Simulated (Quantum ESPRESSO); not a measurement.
# Aluminum (Fm-3m): phonons and their coupling to the electrons, part 2 of 3

Wanted: the coupling constant λ of Aluminum (Fm-3m) at ambient pressure.

Quantum ESPRESSO 7.5; DFT PBE, scalar-relativistic, plane waves, PseudoDojo norm-conserving pseudopotentials.

So far. Step 2 (A probe with smearing): No gap opens on this mesh, so smearing is kept; the start stands at -0.67 GPa. Step 4 (Self-consistent run for the response): The cell stands at 0.0060 GPa, close enough for phonons. The relaxed cell has a = 4.036 Å (conventional setting).

## 7. Phonons on a q mesh

Linear response treats each wavevector in the unit cell, with no supercell; the 4×4×4 mesh fixes the range of the force constants to be had. The change of the potential is kept for the electron-phonon matrix elements.

Contents of ph.in:

```
phonons
&inputph
   prefix = 'x'
   outdir = './tmp'
   fildyn = 'x.dyn'
   tr2_ph = 1.0d-18
   alpha_mix(1) = 0.4
   nmix_ph = 8
   ldisp = .true.
   nq1 = 4
   nq2 = 4
   nq3 = 4
   electron_phonon = 'interpolated'
   fildvscf = 'dvscf'
   el_ph_sigma = 0.005
   el_ph_nsigma = 10
/
```

The run is started by

```
OMP_NUM_THREADS=1 mpirun -n 4 ph.x -nk 4 -in ph.in > ph.out
```

Numbers of over 12 decimals in the logs are rounded to 6 here.

What it wrote:

```text
[banners, grids, parts of the stress and lines that vanish by symmetry left out]
[banner, memory and clock lines left out]
Program PHONON v.7.5

     ./tmp/x.save/

     IMPORTANT: XC functional enforced from input :
     Exchange-correlation= PBE
                           (   1   4   3   4   0   0   0)
     Any further DFT definition will be discarded
     Please, verify this is what you really want

     G-vector sticks info

     Reading collected, re-writing distributed wavefunctions in ./tmp/

     Dynamical matrices for ( 4, 4, 4)  uniform grid of q-points
     (   8 q-points):
       N         xq(1)         xq(2)         xq(3)
       1   0.000000000   0.000000000   0.000000000
       2   0.176776695   0.176776695  -0.176776695
[...]
Number and degeneracy of irreps per q-point
       N         xq(1)         xq(2)         xq(3)   N irreps
       1   0.000000000   0.000000000   0.000000000       1
        3
       2   0.176776695   0.176776695  -0.176776695       2
        1   2
[...]
1   2
[...]
1   2
[...]
No degeneracy
[...]
No degeneracy
       7  -0.707106781   0.000000000   0.000000000       2
        1   2
       8  -0.707106781   0.353553391   0.000000000       2
        1   2

     Saving dvscf to file. Distribute only q points, not irreducible representations.

     Calculation of q =    0.0000000   0.0000000   0.0000000

     phonons

     bravais-lattice index     =            0
     lattice parameter (alat)  =       5.3931  a.u.
     unit-cell volume          =     110.9188 (a.u.)^3
     number of atoms/cell      =            1
     number of atomic types    =            1
     kinetic-energy cut-off    =      40.0000  Ry
     charge density cut-off    =     160.0000  Ry
     convergence threshold     =      1.0E-18
     beta                      =       0.4000
     number of iterations used =            8
     Exchange-correlation= PBE
                           (   1   4   3   4   0   0   0)

     celldm(1)=    5.39312  celldm(2)=    0.00000  celldm(3)=    0.00000
     celldm(4)=    0.00000  celldm(5)=    0.00000  celldm(6)=    0.00000

     crystal axes: (cart. coord. in units of alat)
               a(1) = (  0.0000  0.7071  0.7071 )
               a(2) = (  0.7071  0.0000  0.7071 )
               a(3) = (  0.7071  0.7071  0.0000 )

     reciprocal axes: (cart. coord. in units 2 pi/alat)
               b(1) = ( -0.7071  0.7071  0.7071 )
               b(2) = (  0.7071 -0.7071  0.7071 )
               b(3) = (  0.7071  0.7071 -0.7071 )

     Atoms inside the unit cell:

     Cartesian axes

     site n.  atom      mass           positions (alat units)
        1  Al     26.9815   tau(    1) = (    0.00000    0.00000    0.00000  )

     Computing dynamical matrix for
                    q = (   0.0000000   0.0000000   0.0000000 )

     49 Sym.Ops. (with q -> -q+G )

     G cutoff =  117.8800  (   3767 G-vectors)     FFT grid: ( 24, 24, 24)

     number of k points=   145  Marzari-Vanderbilt smearing, width (Ry)=  0.0200

     PseudoPot. # 1 for Al read from file:
     ./pseudo/Al.upf
     Pseudo is Norm-conserving + core correction, Zval =  3.0

     Mode symmetry, O_h (m-3m)  point group:

     Atomic displacements:
     There are    1 irreducible representations

     Representation     1      3 modes -  To be done

     Alpha used in Ewald sum =   1.8000

     Representation #   1 modes #   1   2   3

     Self-consistent Calculation
      iter #   1   av.it.:   4.5
      thresh= 1.000E-02 alpha_mix =  0.400 |ddv_scf|^2 =  2.290E-08
      iter #   2   av.it.:   7.6
      thresh= 1.513E-05 alpha_mix =  0.400 |ddv_scf|^2 =  6.819E-09
[...]
End of self-consistent calculation

     Convergence has been achieved

     Number of q in the star =    1
     List of q in the star:
[...]
Diagonalizing the dynamical matrix

     q = (    0.000000000   0.000000000   0.000000000 )

 **************************************************************************
     freq (    1) =       0.006662 [THz] =       0.222211 [cm-1]
     freq (    2) =       0.006662 [THz] =       0.222211 [cm-1]
     freq (    3) =       0.006662 [THz] =       0.222211 [cm-1]
 **************************************************************************

     Mode symmetry, O_h (m-3m)  point group:

     freq (   1-   3) =          0.2  [cm-1]   --> T_1u G_15  G_4- I
     Electron-phonon interaction  ...

     [... narrower broadenings left out ...]
     Gaussian Broadening:   0.020 Ry, ngauss=   0
     DOS =  2.752339 states/spin/Ry/Unit Cell at Ef=  7.975500 eV
     lambda(    1)=  0.0000   gamma=    0.14 GHz
     lambda(    2)=  0.0000   gamma=    0.14 GHz
     lambda(    3)=  0.0000   gamma=    0.15 GHz
     [... wider broadenings left out ...]

     Number of q in the star =    1
     List of q in the star:
[...]
Calculation of q =    0.1767767   0.1767767  -0.1767767
     [... set-up and bands at k+q left out ...]

     Mode symmetry, C_3v (3m)   point group:

     Atomic displacements:
     There are    2 irreducible representations

     Representation     1      1 modes -  To be done

[...]
Message from routine init_vloc:
     Interpolation table for Vloc re-allocated

     Alpha used in Ewald sum =   1.8000

     Representation #   1 mode #   1

     Self-consistent Calculation

[...]
[... iterations left out ...]
[...]
End of self-consistent calculation

     Convergence has been achieved

     Representation #   2 modes #   2   3

[...]
[... iterations left out ...]
[...]
Convergence has been achieved

[...]
Diagonalizing the dynamical matrix

     q = (    0.176776695   0.176776695  -0.176776695 )

[...]
freq (    1) =       3.347409 [THz] =     111.657559 [cm-1]
     freq (    2) =       3.347409 [THz] =     111.657559 [cm-1]
     freq (    3) =       6.917635 [THz] =     230.747454 [cm-1]
[...]
Mode symmetry, C_3v (3m)   point group:

     freq (   1-   2) =        111.7  [cm-1]   --> E    L_3
     freq (   3-   3) =        230.7  [cm-1]   --> A_1  L_1
     Electron-phonon interaction  ...

     [... narrower broadenings left out ...]
     Gaussian Broadening:   0.020 Ry, ngauss=   0
     DOS =  2.752339 states/spin/Ry/Unit Cell at Ef=  7.975500 eV
     lambda(    1)=  0.0548   gamma=    1.61 GHz
     lambda(    2)=  0.0567   gamma=    1.67 GHz
     lambda(    3)=  0.1730   gamma=   21.76 GHz
     [... wider broadenings left out ...]

[...]
[... set-up and bands at k+q left out ...]

     Mode symmetry, D_3d (-3m)  point group:

[...]
Representation #   1 mode #   1

[...]
Convergence has been achieved

     Representation #   2 modes #   2   3

[...]
Convergence has been achieved

[...]
q = (   -0.353553391  -0.353553391   0.353553391 )

[...]
freq (    1) =       4.200037 [THz] =     140.098148 [cm-1]
     freq (    2) =       4.200037 [THz] =     140.098148 [cm-1]
     freq (    3) =       9.624535 [THz] =     321.039941 [cm-1]
[...]
Mode symmetry, D_3d (-3m)  point group:

     freq (   1-   2) =        140.1  [cm-1]   --> E_u  L_3'
     freq (   3-   3) =        321.0  [cm-1]   --> A_2u L_2'
[...]
lambda(    1)=  0.1093   gamma=    5.07 GHz
     lambda(    2)=  0.1089   gamma=    5.05 GHz
     lambda(    3)=  0.1734   gamma=   42.22 GHz
[...]
Mode symmetry, C_4v (4mm)  point group:

[...]
Convergence has been achieved

     Representation #   2 modes #   2   3

[...]
Convergence has been achieved

[...]
q = (    0.353553391   0.000000000   0.000000000 )

[...]
freq (    1) =       4.181379 [THz] =     139.475790 [cm-1]
     freq (    2) =       4.181379 [THz] =     139.475790 [cm-1]
     freq (    3) =       7.252575 [THz] =     241.919855 [cm-1]
[...]
Mode symmetry, C_4v (4mm)  point group:

     freq (   1-   2) =        139.5  [cm-1]   --> E    G_5 D_5
     freq (   3-   3) =        241.9  [cm-1]   --> A_1  G_1 D_1
[...]
lambda(    1)=  0.1248   gamma=    5.74 GHz
     lambda(    2)=  0.1248   gamma=    5.74 GHz
     lambda(    3)=  0.2360   gamma=   32.63 GHz
[...]
Mode symmetry, C_s (m)     point group:

[...]
Convergence has been achieved

[...]
Convergence has been achieved

[...]
Convergence has been achieved

[...]
q = (   -0.176776695  -0.530330086   0.530330086 )

[...]
freq (    1) =       5.189025 [THz] =     173.087245 [cm-1]
     freq (    2) =       6.636772 [THz] =     221.378884 [cm-1]
     freq (    3) =       8.848574 [THz] =     295.156651 [cm-1]
[...]
Mode symmetry, C_s (m)     point group:

     freq (   1-   1) =        173.1  [cm-1]   --> A''
     freq (   2-   2) =        221.4  [cm-1]   --> A'
     freq (   3-   3) =        295.2  [cm-1]   --> A'
[...]
lambda(    1)=  0.1101   gamma=    7.79 GHz
     lambda(    2)=  0.0963   gamma=   11.15 GHz
     lambda(    3)=  0.2014   gamma=   41.45 GHz
[...]
Mode symmetry, C_2v (mm2)  point group:

[...]
Convergence has been achieved

[...]
Convergence has been achieved

[...]
Convergence has been achieved

[...]
q = (    0.000000000  -0.353553391   0.353553391 )

[...]
freq (    1) =       4.658442 [THz] =     155.388894 [cm-1]
     freq (    2) =       6.495068 [THz] =     216.652132 [cm-1]
     freq (    3) =       8.292892 [THz] =     276.621109 [cm-1]
[...]
Mode symmetry, C_2v (mm2)  point group:

     freq (   1-   1) =        155.4  [cm-1]   --> B_1  D_3  S_3
     freq (   2-   2) =        216.7  [cm-1]   --> B_2  D_4  S_4
     freq (   3-   3) =        276.6  [cm-1]   --> A_1  D_1  S_1
[...]
lambda(    1)=  0.0300   gamma=    1.71 GHz
     lambda(    2)=  0.1252   gamma=   13.89 GHz
     lambda(    3)=  0.2063   gamma=   37.29 GHz
[...]
Calculation of q =   -0.7071068   0.0000000   0.0000000
     [... set-up and bands at k+q left out ...]

     Mode symmetry, D_4h(4/mmm) point group:

     Atomic displacements:
     There are    2 irreducible representations

[...]
Alpha used in Ewald sum =   1.8000

     Representation #   1 mode #   1

[...]
Convergence has been achieved

     Representation #   2 modes #   2   3

[...]
Convergence has been achieved

[...]
Diagonalizing the dynamical matrix

     q = (   -0.707106781   0.000000000   0.000000000 )

[...]
freq (    1) =       5.908570 [THz] =     197.088690 [cm-1]
     freq (    2) =       5.908570 [THz] =     197.088690 [cm-1]
     freq (    3) =       9.571351 [THz] =     319.265889 [cm-1]
[...]
Mode symmetry, D_4h(4/mmm) point group:

     freq (   1-   2) =        197.1  [cm-1]   --> E_u  X_5' M_5'
     freq (   3-   3) =        319.3  [cm-1]   --> A_2u X_4' M_4'
     Electron-phonon interaction  ...

     [... narrower broadenings left out ...]
     Gaussian Broadening:   0.020 Ry, ngauss=   0
     DOS =  2.752339 states/spin/Ry/Unit Cell at Ef=  7.975500 eV
     lambda(    1)=  0.1521   gamma=   13.96 GHz
     lambda(    2)=  0.1476   gamma=   13.54 GHz
     lambda(    3)=  0.1364   gamma=   32.84 GHz
     [... wider broadenings left out ...]

[...]
Calculation of q =   -0.7071068   0.3535534   0.0000000
     [... set-up and bands at k+q left out ...]

     Mode symmetry, D_2d (-42m) point group:

     Atomic displacements:
     There are    2 irreducible representations

     Representation     1      1 modes -  To be done

     Representation     2      2 modes -  To be done

     Alpha used in Ewald sum =   1.8000

     Representation #   1 mode #   1

     Self-consistent Calculation

[...]
[... iterations left out ...]
[...]
End of self-consistent calculation

     Convergence has been achieved

     Representation #   2 modes #   2   3

     Self-consistent Calculation

      iter #   1   av.it.:   5.0
      thresh= 1.000E-02 alpha_mix =  0.400 |ddv_scf|^2 =  7.878E-07

      [... iterations left out ...]
      iter #   8   av.it.:   7.9
      thresh= 3.579E-10 alpha_mix =  0.400 |ddv_scf|^2 =  7.438E-19

     End of self-consistent calculation

     Convergence has been achieved

     Number of q in the star =    6
     List of q in the star:
[...]
Diagonalizing the dynamical matrix

     q = (   -0.707106781   0.353553391   0.000000000 )

 **************************************************************************
     freq (    1) =       6.534485 [THz] =     217.966960 [cm-1]
     freq (    2) =       8.110595 [THz] =     270.540339 [cm-1]
     freq (    3) =       8.110595 [THz] =     270.540339 [cm-1]
 **************************************************************************

     Mode symmetry, D_2d (-42m) point group:

     freq (   1-   1) =        218.0  [cm-1]   --> B_2  X_3  W_2
     freq (   2-   3) =        270.5  [cm-1]   --> E    X_5  W_3
     Electron-phonon interaction  ...

     [... narrower broadenings left out ...]
     Gaussian Broadening:   0.020 Ry, ngauss=   0
     DOS =  2.752339 states/spin/Ry/Unit Cell at Ef=  7.975500 eV
     lambda(    1)=  0.0799   gamma=    8.96 GHz
     lambda(    2)=  0.1708   gamma=   29.52 GHz
     lambda(    3)=  0.1708   gamma=   29.53 GHz
     [... wider broadenings left out ...]

     Number of q in the star =    6
     List of q in the star:
[...]
5   0.353553391   0.000000000  -0.707106781
          6  -0.353553391  -0.000000000   0.707106781


[key lines of the parts left out:]
the Fermi energy is     8.0048 ev
```

It took 39 min on 4 MPI ranks of Intel Xeon at 2.70GHz, shared host.

This step gave:

| Property | Result |
| --- | --- |
| largest acoustic frequency at the zone centre before the sum rule | 0.22 cm⁻¹ |
| lowest mode on the q mesh (acoustic ones at the zone centre apart) | 111.7 cm⁻¹ |

Frequencies (cm⁻¹) at each irreducible wavevector; negative means imaginary. Frequencies by wavevector:

```csv
q (fractions),star,mode 1,mode 2,mode 3
0 0 0,1,0.22,0.22,0.22
0 0 0.25,8,111.7,111.7,230.8
0 0 -0.5,4,140.1,140.1,321
0 0.25 0.25,6,139.5,139.5,241.9
0 0.25 -0.5,24,173.1,221.4,295.2
0 0.25 -0.25,12,155.4,216.7,276.6
0 -0.5 -0.5,3,197.1,197.1,319.3
0.25 -0.5 -0.25,6,218,270.5,270.5
```

Couplings of single modes at a Gaussian broadening of 0.02 Ry, as ph.x prints them; it sets λ to zero for modes under 20 cm⁻¹. Mode couplings:

```csv
q (fractions),mode,frequency (cm⁻¹),λ,linewidth γ (GHz)
0 0 0.25,1,111.7,0.0548,1.61
0 0 0.25,2,111.7,0.0567,1.67
0 0 0.25,3,230.8,0.173,21.76
0 0 -0.5,1,140.1,0.1093,5.07
0 0 -0.5,2,140.1,0.1089,5.05
0 0 -0.5,3,321,0.1734,42.22
0 0.25 0.25,1,139.5,0.1248,5.74
0 0.25 0.25,2,139.5,0.1248,5.74
0 0.25 0.25,3,241.9,0.236,32.63
0 0.25 -0.5,1,173.1,0.1101,7.79
0 0.25 -0.5,2,221.4,0.0963,11.15
0 0.25 -0.5,3,295.2,0.2014,41.45
0 0.25 -0.25,1,155.4,0.03,1.71
0 0.25 -0.25,2,216.7,0.1252,13.89
0 0.25 -0.25,3,276.6,0.2063,37.29
0 -0.5 -0.5,1,197.1,0.1521,13.96
0 -0.5 -0.5,2,197.1,0.1476,13.54
0 -0.5 -0.5,3,319.3,0.1364,32.84
0.25 -0.5 -0.25,1,218,0.0799,8.96
0.25 -0.5 -0.25,2,270.5,0.1708,29.52
0.25 -0.5 -0.25,3,270.5,0.1708,29.53
```

The acoustic modes at Γ come out as far as 0.2 cm⁻¹ from zero, where they should vanish, a small numerical error.

## 8. Force constants in real space

The dynamical matrices of the mesh are Fourier-transformed to force constants in real space.

Contents of q2r.in:

```
&input
   fildyn = 'x.dyn'
   zasr = 'crystal'
   flfrc = 'x.fc'
   la2F = .true.
/
```

The run is started by

```
q2r.x < q2r.in > q2r.out
```

What it wrote:

```text
[banners, grids, parts of the stress and lines that vanish by symmetry left out]
[banner, memory and clock lines left out]
Program Q2R v.7.5

  reading grid info from file x.dyn0

  reading force constants from file x.dyn1
  Dielectric Tensor not found
  nqs=            1
 q=   0.00000000  0.00000000  0.00000000
  reading force constants from file x.dyn2
  nqs=            8
 q=   0.17677670  0.17677670 -0.17677670
[...]
reading force constants from file x.dyn7
  nqs=            3
[...]
reading force constants from file x.dyn8
  nqs=            6
[...]
q=   0.35355339  0.00000000 -0.70710678
 q=  -0.35355339 -0.00000000  0.70710678

      q-space grid ok, #points =   64

      fft-check success (sum of imaginary terms < 10^-12)

   Preparing gamma for a2F

 Broadening =      0.005
      q-space grid ok, #points =   64

      fft-check success (sum of imaginary terms < 10^-12)

 Broadening =      0.010
[...]
Broadening =      0.045
      q-space grid ok, #points =   64

      fft-check success (sum of imaginary terms < 10^-12)

 Broadening =      0.050
      q-space grid ok, #points =   64

      fft-check success (sum of imaginary terms < 10^-12)
```

The job ended after 0.82 s (1 thread).

## 9. Interpolated phonon bands

From the force constants any wavevector is cheap; points of the mesh come back as solved, but for the sum rule and, in polar crystals, the LO-TO term at Γ; the rest is interpolation.

Contents of matdyn.in:

```
&input
   asr = 'crystal'
   flfrc = 'x.fc'
   flfrq = 'x.freq'
   flvec = 'x.modes'
   q_in_band_form = .true.
   q_in_cryst_coord = .true.
/
8
  0.0000000   0.0000000   0.0000000  12  ! GAMMA
  0.5000000   0.0000000   0.5000000  12  ! X
  0.6250000   0.2500000   0.6250000   1  ! U
  0.3750000   0.3750000   0.7500000  12  ! K
  0.0000000   0.0000000   0.0000000  12  ! GAMMA
  0.5000000   0.5000000   0.5000000  12  ! L
  0.5000000   0.2500000   0.7500000  12  ! W
  0.5000000   0.0000000   0.5000000   1  ! X
```

The run is started by

```
matdyn.x -in matdyn.in > matdyn.out
```

What it wrote:

```text
[banner, memory and clock lines left out]
Program MATDYN v.7.5

 mass for atomic type   1 not given; uses mass from file x.fc
 Norm of the difference between old and new effective charges:    0.000000

 Norm of the difference between old and new force-constants:   2.16506e-08

     Message from routine matdyn:
     Z* not found in file x.fc, TO-LO splitting at q=0 will be absent!
     Message from routine matdyn:
     Z* not found in file x.fc, TO-LO splitting at q=0 will be absent!

Note: The following floating-point exceptions are signalling: IEEE_UNDERFLOW_FLAG
```

The job ended after 0.72 s (1 thread).

Read from the output:

* lowest frequency on the path: 0 cm⁻¹
* mean frequency: 210.3 cm⁻¹
* Debye temperature (second moment): 407 K
* logarithmic mean frequency: 200 cm⁻¹

Matdyn.x, sum rule crystal. The phonon branches at the labelled points (cm⁻¹):

```csv
point,branch 1,branch 2,branch 3
Γ,0,0,0
X,197,197,319
U,187,259,290
jump to K,187,259,290
Γ,0,0,0
L,140,140,321
W,218,270,270
X,197,197,319
```

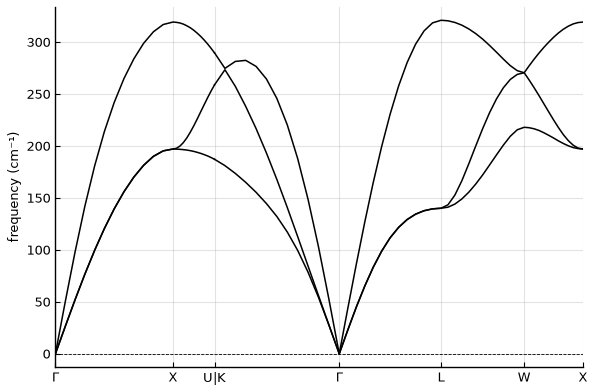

Phonon branches along the path.

Lowest modes at the softest wavevector of the mesh; phase exp(i q.(R + tau)). Modes at q = (0.000, 0.250, 0.000):

```csv
mode,frequency (cm⁻¹)
1,111.7
2,111.7
3,230.7
```

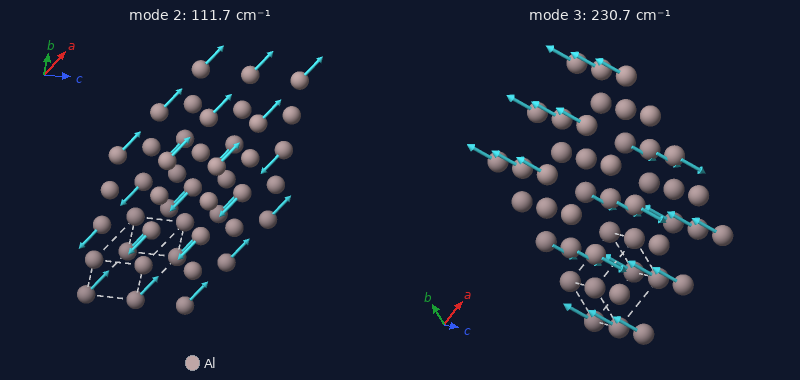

Displacement patterns of modes 2 and 3 at q = (0.000, 0.250, 0.000); arrows are exaggerated. 2×4×2 cells are drawn. The axes are those of the cell as run, not the conventional ones. Some periodic images of atoms are drawn too.

Force constants by pair (phonopy on the run's constants); pairs near half the supercell's span include their periodic images. Pair force constants, by row:

```csv
atom,neighbour,distance (Å),third of the trace (eV/Å²),along the pair's line (eV/Å²)
Al1,itself,0,4.774,–
Al1,Al,2.854,-0.3742,-1.3
Al1,Al,4.036,-0.0197,-0.1032
Al1,Al,4.943,0.0069,0.0278
Al1,Al,5.708,-0.0336,-0.0976
Al1,Al,6.382,-0.0108,-0.029
Al1,Al,6.991,-0.0037,-0.0037
```

Harmonic mean-square displacement, third of the trace. Mean-square displacements:

```csv
T (K),Al1 U_eq (Å²)
0,0.00332
100,0.00423
300,0.00926
600,0.01778
```

Mode patterns, pair constants, displacements and means over the zone were worked out by phonopy from the force constants of q2r.x.

All branches are real along the path.

(Part 2 of 3 ends here.)

[Host names and launcher messages were left out of these logs when they were recorded.]

[Logs are printed without paths, hosts, clocks, repeated set-up lines and the standing remarks that a program may print on its own settings, such as how far it seeks lower states.]

[Hosts, paths, dates, database ids (printed as entryN), source tags and the programs' standing remarks are cut or masked in the printed files.]
